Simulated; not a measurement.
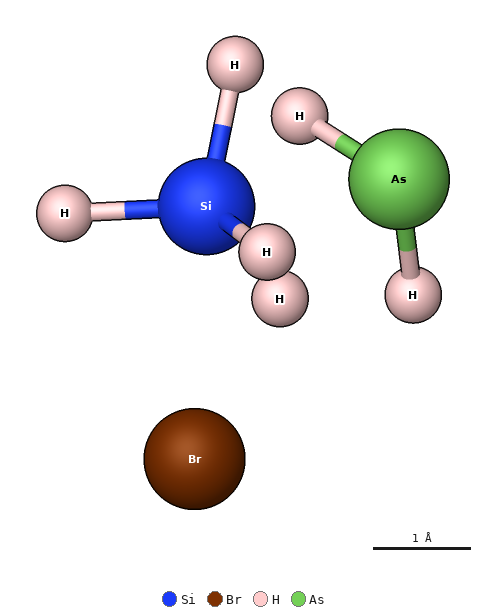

The starting structure (ball-and-stick view, seen at a tilt). Bond lengths as drawn: As–H 1.54 Å and H–Si 1.48 to 1.51 Å.

# Molecular dynamics, with input and output: SiAsH6Br (part 1 of 3)

- system: SiAsH6Br
- method: RKS PBE/def2-mTZVP

It belongs to a series of runs on one base structure; here: dynamics from the highest image of the converged band.

Log:
```
Engine: dft, aarch64-unknown-linux-gnu
Functional definition: PBE
  parameter kappa = 0.804
  parameter beta = 0.06672455060314922
  exchange = pbe_x(kappa = kappa, mu = beta*pi^2/3)
  correlation = pbe_c(beta = beta)
1202 factors; their error is unknown
mean field evaluation 1: about -138835.8920 eV, gradient 2.3e1 eV
mean field evaluation 2: about -138834.2019 eV, gradient 3.3e1 eV
mean field evaluation 4: about -138837.0859 eV, gradient 2.1e0 eV
mean field evaluation 8: about -138837.0951 eV, gradient 5.3e-2 eV
mean field evaluation 16: about -138837.0606 eV, gradient 8.0e-5 eV
mean field -138837.06059093 eV, -5102.1678695768 hartree, gradient 1.6e-5 eV, S^2 0.000000; 0 other end points of the search recorded, 0 dependent functions left out
the calculation of the forces begins
reference -138837.06063240 eV, -5102.1678711011 hartree; 44, 44 occupied and 68, 68 virtual orbitals, 1202 factors
md step     0: t =     0.00 fs  T =   100.0 K  F+E_penalty+E_count = -138837.06059093 eV  E_kin = 0.090482 eV  conserved = -138836.97010893 eV  (27 SCF iters)
these checks for a lower state are left out or cut short: starts, cluster_reference, orbital_swaps, neighbouring_geometries, increment
1202 factors; their error is unknown
mean field -138837.05974146 eV, -5102.1678383595 hartree, gradient 1.4e-5 eV, S^2 0.000000; 0 other end points of the search recorded, 0 dependent functions left out
the calculation of the forces begins
reference -138837.05978293 eV, -5102.1678398835 hartree; 44, 44 occupied and 68, 68 virtual orbitals, 1202 factors
md step     1: t =     0.50 fs  T =    99.1 K  F+E_penalty+E_count = -138837.05974146 eV  E_kin = 0.089639 eV  conserved = -138836.97010225 eV  (31 SCF iters)
[... from here on the SCF iterations and repeated set-up lines of each step are left out, up to the last step ...]
md step     2: t =     1.00 fs  T =    96.2 K  F+E_penalty+E_count = -138837.05714073 eV  E_kin = 0.087059 eV  conserved = -138836.97008174 eV  (31 SCF iters)
md step     3: t =     1.50 fs  T =    91.8 K  F+E_penalty+E_count = -138837.05311500 eV  E_kin = 0.083064 eV  conserved = -138836.97005058 eV  (31 SCF iters)
md step     4: t =     2.00 fs  T =    86.4 K  F+E_penalty+E_count = -138837.04815994 eV  E_kin = 0.078147 eV  conserved = -138836.97001334 eV  (31 SCF iters)
md step     5: t =     2.50 fs  T =    80.6 K  F+E_penalty+E_count = -138837.04286686 eV  E_kin = 0.072891 eV  conserved = -138836.96997549 eV  (31 SCF iters)
md step     6: t =     3.00 fs  T =    75.0 K  F+E_penalty+E_count = -138837.03783482 eV  E_kin = 0.067892 eV  conserved = -138836.96994289 eV  (31 SCF iters)
md step     7: t =     3.50 fs  T =    70.4 K  F+E_penalty+E_count = -138837.03358139 eV  E_kin = 0.063661 eV  conserved = -138836.96992004 eV  (31 SCF iters)
md step     8: t =     4.00 fs  T =    66.9 K  F+E_penalty+E_count = -138837.03046988 eV  E_kin = 0.060560 eV  conserved = -138836.96990964 eV  (31 SCF iters)
md step     9: t =     4.50 fs  T =    64.9 K  F+E_penalty+E_count = -138837.02866493 eV  E_kin = 0.058752 eV  conserved = -138836.96991249 eV  (31 SCF iters)
md step    10: t =     5.00 fs  T =    64.3 K  F+E_penalty+E_count = -138837.02812266 eV  E_kin = 0.058196 eV  conserved = -138836.96992678 eV  (31 SCF iters)
md step    11: t =     5.50 fs  T =    64.8 K  F+E_penalty+E_count = -138837.02861771 eV  E_kin = 0.058669 eV  conserved = -138836.96994895 eV  (31 SCF iters)
md step    12: t =     6.00 fs  T =    66.1 K  F+E_penalty+E_count = -138837.02979833 eV  E_kin = 0.059824 eV  conserved = -138836.96997450 eV  (31 SCF iters)
md step    13: t =     6.50 fs  T =    67.7 K  F+E_penalty+E_count = -138837.03125804 eV  E_kin = 0.061259 eV  conserved = -138836.96999870 eV  (31 SCF iters)
md step    14: t =     7.00 fs  T =    69.2 K  F+E_penalty+E_count = -138837.03261064 eV  E_kin = 0.062593 eV  conserved = -138836.97001735 eV  (31 SCF iters)
md step    15: t =     7.50 fs  T =    70.2 K  F+E_penalty+E_count = -138837.03355705 eV  E_kin = 0.063530 eV  conserved = -138836.97002730 eV  (31 SCF iters)
md step    16: t =     8.00 fs  T =    70.6 K  F+E_penalty+E_count = -138837.03393606 eV  E_kin = 0.063909 eV  conserved = -138836.97002699 eV  (31 SCF iters)
md step    17: t =     8.50 fs  T =    70.4 K  F+E_penalty+E_count = -138837.03375302 eV  E_kin = 0.063737 eV  conserved = -138836.97001570 eV  (28 SCF iters)
md step    18: t =     9.00 fs  T =    69.8 K  F+E_penalty+E_count = -138837.03318769 eV  E_kin = 0.063193 eV  conserved = -138836.96999454 eV  (31 SCF iters)
md step    19: t =     9.50 fs  T =    69.2 K  F+E_penalty+E_count = -138837.03257753 eV  E_kin = 0.062612 eV  conserved = -138836.96996587 eV  (31 SCF iters)
md step    20: t =    10.00 fs  T =    69.0 K  F+E_penalty+E_count = -138837.03237985 eV  E_kin = 0.062447 eV  conserved = -138836.96993323 eV  (31 SCF iters)
md step    21: t =    10.50 fs  T =    69.9 K  F+E_penalty+E_count = -138837.03311496 eV  E_kin = 0.063214 eV  conserved = -138836.96990102 eV  (30 SCF iters)
md step    22: t =    11.00 fs  T =    72.3 K  F+E_penalty+E_count = -138837.03529585 eV  E_kin = 0.065422 eV  conserved = -138836.96987399 eV  (30 SCF iters)
md step    23: t =    11.50 fs  T =    76.8 K  F+E_penalty+E_count = -138837.03935338 eV  E_kin = 0.069497 eV  conserved = -138836.96985643 eV  (30 SCF iters)
md step    24: t =    12.00 fs  T =    83.7 K  F+E_penalty+E_count = -138837.04556878 eV  E_kin = 0.075717 eV  conserved = -138836.96985131 eV  (30 SCF iters)
md step    25: t =    12.50 fs  T =    93.0 K  F+E_penalty+E_count = -138837.05402642 eV  E_kin = 0.084166 eV  conserved = -138836.96985998 eV  (30 SCF iters)
md step    26: t =    13.00 fs  T =   104.7 K  F+E_penalty+E_count = -138837.06459604 eV  E_kin = 0.094715 eV  conserved = -138836.96988133 eV  (30 SCF iters)
md step    27: t =    13.50 fs  T =   118.3 K  F+E_penalty+E_count = -138837.07695065 eV  E_kin = 0.107039 eV  conserved = -138836.96991215 eV  (30 SCF iters)
md step    28: t =    14.00 fs  T =   133.4 K  F+E_penalty+E_count = -138837.09061674 eV  E_kin = 0.120669 eV  conserved = -138836.96994786 eV  (30 SCF iters)
md step    29: t =    14.50 fs  T =   149.3 K  F+E_penalty+E_count = -138837.10504722 eV  E_kin = 0.135064 eV  conserved = -138836.96998359 eV  (30 SCF iters)
md step    30: t =    15.00 fs  T =   165.4 K  F+E_penalty+E_count = -138837.11970188 eV  E_kin = 0.149687 eV  conserved = -138836.97001477 eV  (30 SCF iters)
md step    31: t =    15.50 fs  T =   181.3 K  F+E_penalty+E_count = -138837.13412066 eV  E_kin = 0.164082 eV  conserved = -138836.97003837 eV  (30 SCF iters)
md step    32: t =    16.00 fs  T =   196.6 K  F+E_penalty+E_count = -138837.14797445 eV  E_kin = 0.177921 eV  conserved = -138836.97005335 eV  (30 SCF iters)
md step    33: t =    16.50 fs  T =   211.1 K  F+E_penalty+E_count = -138837.16108445 eV  E_kin = 0.191024 eV  conserved = -138836.97006091 eV  (30 SCF iters)
md step    34: t =    17.00 fs  T =   224.7 K  F+E_penalty+E_count = -138837.17340650 eV  E_kin = 0.203342 eV  conserved = -138836.97006462 eV  (30 SCF iters)
md step    35: t =    17.50 fs  T =   237.5 K  F+E_penalty+E_count = -138837.18498229 eV  E_kin = 0.214913 eV  conserved = -138836.97006884 eV  (30 SCF iters)
md step    36: t =    18.00 fs  T =   249.5 K  F+E_penalty+E_count = -138837.19587189 eV  E_kin = 0.225793 eV  conserved = -138836.97007840 eV  (27 SCF iters)
md step    37: t =    18.50 fs  T =   260.8 K  F+E_penalty+E_count = -138837.20608302 eV  E_kin = 0.235987 eV  conserved = -138836.97009640 eV  (30 SCF iters)
md step    38: t =    19.00 fs  T =   271.2 K  F+E_penalty+E_count = -138837.21552501 eV  E_kin = 0.245402 eV  conserved = -138836.97012269 eV  (30 SCF iters)
md step    39: t =    19.50 fs  T =   280.6 K  F+E_penalty+E_count = -138837.22401121 eV  E_kin = 0.253859 eV  conserved = -138836.97015196 eV  (30 SCF iters)
md step    40: t =    20.00 fs  T =   288.6 K  F+E_penalty+E_count = -138837.23133236 eV  E_kin = 0.261158 eV  conserved = -138836.97017446 eV  (30 SCF iters)
md step    41: t =    20.50 fs  T =   295.3 K  F+E_penalty+E_count = -138837.23739834 eV  E_kin = 0.267221 eV  conserved = -138836.97017712 eV  (30 SCF iters)
md step    42: t =    21.00 fs  T =   300.9 K  F+E_penalty+E_count = -138837.24242056 eV  E_kin = 0.272272 eV  conserved = -138836.97014852 eV  (29 SCF iters)
md step    43: t =    21.50 fs  T =   306.1 K  F+E_penalty+E_count = -138837.24706666 eV  E_kin = 0.276982 eV  conserved = -138836.97008466 eV  (29 SCF iters)
md step    44: t =    22.00 fs  T =   312.2 K  F+E_penalty+E_count = -138837.25249867 eV  E_kin = 0.282504 eV  conserved = -138836.96999475 eV  (29 SCF iters)
md step    45: t =    22.50 fs  T =   320.9 K  F+E_penalty+E_count = -138837.26021597 eV  E_kin = 0.290313 eV  conserved = -138836.96990256 eV  (30 SCF iters)
md step    46: t =    23.00 fs  T =   333.6 K  F+E_penalty+E_count = -138837.27169090 eV  E_kin = 0.301851 eV  conserved = -138836.96984011 eV  (29 SCF iters)
md step    47: t =    23.50 fs  T =   351.5 K  F+E_penalty+E_count = -138837.28789122 eV  E_kin = 0.318056 eV  conserved = -138836.96983505 eV  (29 SCF iters)
md step    48: t =    24.00 fs  T =   374.6 K  F+E_penalty+E_count = -138837.30887368 eV  E_kin = 0.338975 eV  conserved = -138836.96989843 eV  (29 SCF iters)
md step    49: t =    24.50 fs  T =   401.9 K  F+E_penalty+E_count = -138837.33363572 eV  E_kin = 0.363619 eV  conserved = -138836.97001718 eV  (29 SCF iters)
md step    50: t =    25.00 fs  T =   431.2 K  F+E_penalty+E_count = -138837.36031746 eV  E_kin = 0.390158 eV  conserved = -138836.97015996 eV  (30 SCF iters)
md step    51: t =    25.50 fs  T =   460.2 K  F+E_penalty+E_count = -138837.38667848 eV  E_kin = 0.416389 eV  conserved = -138836.97028967 eV  (29 SCF iters)
md step    52: t =    26.00 fs  T =   486.6 K  F+E_penalty+E_count = -138837.41066181 eV  E_kin = 0.440285 eV  conserved = -138836.97037701 eV  (31 SCF iters)
md step    53: t =    26.50 fs  T =   508.9 K  F+E_penalty+E_count = -138837.43084397 eV  E_kin = 0.460435 eV  conserved = -138836.97040859 eV  (31 SCF iters)
md step    54: t =    27.00 fs  T =   526.4 K  F+E_penalty+E_count = -138837.44665184 eV  E_kin = 0.476265 eV  conserved = -138836.97038685 eV  (30 SCF iters)
md step    55: t =    27.50 fs  T =   539.3 K  F+E_penalty+E_count = -138837.45833902 eV  E_kin = 0.488014 eV  conserved = -138836.97032527 eV  (28 SCF iters)
md step    56: t =    28.00 fs  T =   548.8 K  F+E_penalty+E_count = -138837.46679237 eV  E_kin = 0.496551 eV  conserved = -138836.97024138 eV  (30 SCF iters)
md step    57: t =    28.50 fs  T =   556.0 K  F+E_penalty+E_count = -138837.47326745 eV  E_kin = 0.503116 eV  conserved = -138836.97015178 eV  (30 SCF iters)
md step    58: t =    29.00 fs  T =   562.6 K  F+E_penalty+E_count = -138837.47913366 eV  E_kin = 0.509065 eV  conserved = -138836.97006870 eV  (30 SCF iters)
md step    59: t =    29.50 fs  T =   569.9 K  F+E_penalty+E_count = -138837.48567926 eV  E_kin = 0.515679 eV  conserved = -138836.96999996 eV  (30 SCF iters)
md step    60: t =    30.00 fs  T =   579.2 K  F+E_penalty+E_count = -138837.49398813 eV  E_kin = 0.524040 eV  conserved = -138836.96994856 eV  (30 SCF iters)
md step    61: t =    30.50 fs  T =   591.2 K  F+E_penalty+E_count = -138837.50488340 eV  E_kin = 0.534968 eV  conserved = -138836.96991509 eV  (31 SCF iters)
md step    62: t =    31.00 fs  T =   606.8 K  F+E_penalty+E_count = -138837.51891317 eV  E_kin = 0.549015 eV  conserved = -138836.96989858 eV  (30 SCF iters)
md step    63: t =    31.50 fs  T =   626.0 K  F+E_penalty+E_count = -138837.53635812 eV  E_kin = 0.566459 eV  conserved = -138836.96989906 eV  (30 SCF iters)
md step    64: t =    32.00 fs  T =   649.1 K  F+E_penalty+E_count = -138837.55723661 eV  E_kin = 0.587320 eV  conserved = -138836.96991691 eV  (30 SCF iters)
md step    65: t =    32.50 fs  T =   675.7 K  F+E_penalty+E_count = -138837.58129892 eV  E_kin = 0.611346 eV  conserved = -138836.96995292 eV  (31 SCF iters)
md step    66: t =    33.00 fs  T =   705.1 K  F+E_penalty+E_count = -138837.60800913 eV  E_kin = 0.638000 eV  conserved = -138836.97000901 eV  (30 SCF iters)
md step    67: t =    33.50 fs  T =   736.5 K  F+E_penalty+E_count = -138837.63652230 eV  E_kin = 0.666437 eV  conserved = -138836.97008572 eV  (30 SCF iters)
md step    68: t =    34.00 fs  T =   768.7 K  F+E_penalty+E_count = -138837.66568353 eV  E_kin = 0.695504 eV  conserved = -138836.97017979 eV  (30 SCF iters)
md step    69: t =    34.50 fs  T =   799.9 K  F+E_penalty+E_count = -138837.69408367 eV  E_kin = 0.723802 eV  conserved = -138836.97028187 eV  (28 SCF iters)
md step    70: t =    35.00 fs  T =   828.7 K  F+E_penalty+E_count = -138837.72020823 eV  E_kin = 0.749833 eV  conserved = -138836.97037532 eV  (28 SCF iters)
md step    71: t =    35.50 fs  T =   853.5 K  F+E_penalty+E_count = -138837.74269915 eV  E_kin = 0.772263 eV  conserved = -138836.97043596 eV  (29 SCF iters)
md step    72: t =    36.00 fs  T =   873.4 K  F+E_penalty+E_count = -138837.76071618 eV  E_kin = 0.790278 eV  conserved = -138836.97043793 eV  (28 SCF iters)
md step    73: t =    36.50 fs  T =   888.5 K  F+E_penalty+E_count = -138837.77431506 eV  E_kin = 0.803951 eV  conserved = -138836.97036368 eV  (28 SCF iters)
md step    74: t =    37.00 fs  T =   900.2 K  F+E_penalty+E_count = -138837.78469076 eV  E_kin = 0.814474 eV  conserved = -138836.97021677 eV  (26 SCF iters)
md step    75: t =    37.50 fs  T =   910.8 K  F+E_penalty+E_count = -138837.79409870 eV  E_kin = 0.824068 eV  conserved = -138836.97003095 eV  (29 SCF iters)
md step    76: t =    38.00 fs  T =   923.4 K  F+E_penalty+E_count = -138837.80533407 eV  E_kin = 0.835469 eV  conserved = -138836.96986543 eV  (29 SCF iters)
md step    77: t =    38.50 fs  T =   940.6 K  F+E_penalty+E_count = -138837.82084550 eV  E_kin = 0.851061 eV  conserved = -138836.96978447 eV  (28 SCF iters)
md step    78: t =    39.00 fs  T =   963.7 K  F+E_penalty+E_count = -138837.84179541 eV  E_kin = 0.871969 eV  conserved = -138836.96982661 eV  (27 SCF iters)
md step    79: t =    39.50 fs  T =   991.9 K  F+E_penalty+E_count = -138837.86750388 eV  E_kin = 0.897520 eV  conserved = -138836.96998409 eV  (28 SCF iters)
md step    80: t =    40.00 fs  T =  1022.7 K  F+E_penalty+E_count = -138837.89557365 eV  E_kin = 0.925368 eV  conserved = -138836.97020546 eV  (30 SCF iters)
md step    81: t =    40.50 fs  T =  1052.4 K  F+E_penalty+E_count = -138837.92265502 eV  E_kin = 0.952235 eV  conserved = -138836.97042048 eV  (29 SCF iters)
md step    82: t =    41.00 fs  T =  1077.5 K  F+E_penalty+E_count = -138837.94549375 eV  E_kin = 0.974924 eV  conserved = -138836.97057007 eV  (30 SCF iters)
md step    83: t =    41.50 fs  T =  1095.5 K  F+E_penalty+E_count = -138837.96182536 eV  E_kin = 0.991201 eV  conserved = -138836.97062460 eV  (29 SCF iters)
md step    84: t =    42.00 fs  T =  1105.5 K  F+E_penalty+E_count = -138837.97083966 eV  E_kin = 1.000255 eV  conserved = -138836.97058509 eV  (29 SCF iters)
md step    85: t =    42.50 fs  T =  1108.2 K  F+E_penalty+E_count = -138837.97318142 eV  E_kin = 1.002707 eV  conserved = -138836.97047426 eV  (29 SCF iters)
md step    86: t =    43.00 fs  T =  1105.5 K  F+E_penalty+E_count = -138837.97061697 eV  E_kin = 1.000293 eV  conserved = -138836.97032383 eV  (28 SCF iters)
md step    87: t =    43.50 fs  T =  1100.1 K  F+E_penalty+E_count = -138837.96554882 eV  E_kin = 0.995384 eV  conserved = -138836.97016508 eV  (29 SCF iters)
md step    88: t =    44.00 fs  T =  1094.7 K  F+E_penalty+E_count = -138837.96052842 eV  E_kin = 0.990506 eV  conserved = -138836.97002288 eV  (29 SCF iters)
md step    89: t =    44.50 fs  T =  1091.9 K  F+E_penalty+E_count = -138837.95786061 eV  E_kin = 0.987947 eV  conserved = -138836.96991345 eV  (28 SCF iters)
md step    90: t =    45.00 fs  T =  1093.6 K  F+E_penalty+E_count = -138837.95933711 eV  E_kin = 0.989492 eV  conserved = -138836.96984494 eV  (28 SCF iters)
md step    91: t =    45.50 fs  T =  1101.1 K  F+E_penalty+E_count = -138837.96609629 eV  E_kin = 0.996277 eV  conserved = -138836.96981903 eV  (29 SCF iters)
md step    92: t =    46.00 fs  T =  1114.9 K  F+E_penalty+E_count = -138837.97858500 eV  E_kin = 1.008751 eV  conserved = -138836.96983352 eV  (28 SCF iters)
md step    93: t =    46.50 fs  T =  1134.7 K  F+E_penalty+E_count = -138837.99658836 eV  E_kin = 1.026704 eV  conserved = -138836.96988409 eV  (26 SCF iters)
md step    94: t =    47.00 fs  T =  1159.7 K  F+E_penalty+E_count = -138838.01929650 eV  E_kin = 1.049331 eV  conserved = -138836.96996595 eV  (28 SCF iters)
md step    95: t =    47.50 fs  T =  1188.4 K  F+E_penalty+E_count = -138838.04538375 eV  E_kin = 1.075309 eV  conserved = -138836.97007443 eV  (28 SCF iters)
md step    96: t =    48.00 fs  T =  1218.9 K  F+E_penalty+E_count = -138838.07309391 eV  E_kin = 1.102891 eV  conserved = -138836.97020338 eV  (28 SCF iters)
md step    97: t =    48.50 fs  T =  1248.9 K  F+E_penalty+E_count = -138838.10035162 eV  E_kin = 1.130009 eV  conserved = -138836.97034243 eV  (29 SCF iters)
md step    98: t =    49.00 fs  T =  1275.9 K  F+E_penalty+E_count = -138838.12494107 eV  E_kin = 1.154467 eV  conserved = -138836.97047380 eV  (28 SCF iters)
md step    99: t =    49.50 fs  T =  1297.7 K  F+E_penalty+E_count = -138838.14479945 eV  E_kin = 1.174230 eV  conserved = -138836.97056945 eV  (28 SCF iters)
md step   100: t =    50.00 fs  T =  1312.8 K  F+E_penalty+E_count = -138838.15845210 eV  E_kin = 1.187858 eV  conserved = -138836.97059437 eV  (28 SCF iters)
md step   101: t =    50.50 fs  T =  1320.7 K  F+E_penalty+E_count = -138838.16553779 eV  E_kin = 1.195021 eV  conserved = -138836.97051728 eV  (28 SCF iters)
md step   102: t =    51.00 fs  T =  1322.8 K  F+E_penalty+E_count = -138838.16725870 eV  E_kin = 1.196930 eV  conserved = -138836.97032858 eV  (28 SCF iters)
md step   103: t =    51.50 fs  T =  1322.3 K  F+E_penalty+E_count = -138838.16648868 eV  E_kin = 1.196429 eV  conserved = -138836.97005932 eV  (28 SCF iters)
md step   104: t =    52.00 fs  T =  1323.5 K  F+E_penalty+E_count = -138838.16727654 eV  E_kin = 1.197491 eV  conserved = -138836.96978583 eV  (28 SCF iters)
md step   105: t =    52.50 fs  T =  1330.7 K  F+E_penalty+E_count = -138838.17369226 eV  E_kin = 1.204084 eV  conserved = -138836.96960846 eV  (29 SCF iters)
md step   106: t =    53.00 fs  T =  1346.9 K  F+E_penalty+E_count = -138838.18834818 eV  E_kin = 1.218743 eV  conserved = -138836.96960547 eV  (29 SCF iters)
md step   107: t =    53.50 fs  T =  1372.1 K  F+E_penalty+E_count = -138838.21126074 eV  E_kin = 1.241471 eV  conserved = -138836.96979003 eV  (28 SCF iters)
md step   108: t =    54.00 fs  T =  1403.1 K  F+E_penalty+E_count = -138838.23966922 eV  E_kin = 1.269569 eV  conserved = -138836.97010056 eV  (28 SCF iters)
md step   109: t =    54.50 fs  T =  1435.1 K  F+E_penalty+E_count = -138838.26894411 eV  E_kin = 1.298511 eV  conserved = -138836.97043299 eV  (29 SCF iters)
md step   110: t =    55.00 fs  T =  1462.7 K  F+E_penalty+E_count = -138838.29412772 eV  E_kin = 1.323438 eV  conserved = -138836.97068968 eV  (29 SCF iters)
md step   111: t =    55.50 fs  T =  1481.6 K  F+E_penalty+E_count = -138838.31139462 eV  E_kin = 1.340580 eV  conserved = -138836.97081480 eV  (29 SCF iters)
md step   112: t =    56.00 fs  T =  1489.9 K  F+E_penalty+E_count = -138838.31890888 eV  E_kin = 1.348106 eV  conserved = -138836.97080252 eV  (26 SCF iters)
```

Timing: the PBE/def2-mTZVP dynamics run behind this (9 atoms in its input) took 5.8 min of wall time on 2 threads of Arm Neoverse V2, with a peak memory of 0.16 GiB. Launch command: `dft run input.yaml --threads 2 --pin off --max-ram 3072MiB --backend cpu --events-out ev --progress --plain --runs-dir out`. The host was shared with other jobs. The program was a development build.
